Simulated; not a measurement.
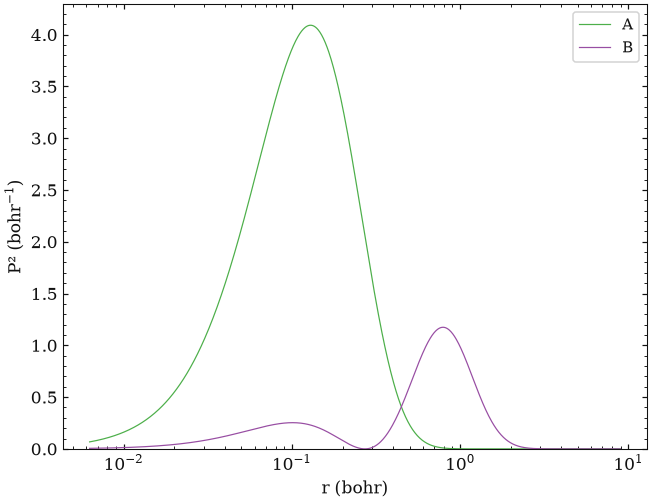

O²⁺ (Z = 8, 6 electrons); electrons: [He] 2s2 3d2 (high spin). All numbers are computed, not measured: scalar-relativistic Kohn-Sham, OLYP, spin-polarised, spherical densities, finite nucleus (the in-house radial solver).

The plot shows the radial probability densities P² of 1s up and 2s up.

Which curve belongs to which orbital?

A is 1s up; B is 2s up. 1s up: outer maximum at 0.129 bohr, ⟨r⟩ = 0.198 bohr, 0 nodes, eigenvalue −597.2 eV; 2s up: outer maximum at 0.790 bohr, ⟨r⟩ = 0.950 bohr, 1 node, eigenvalue −79.8 eV.

The run behind this needed 0.09 s on one thread (processor not recorded).
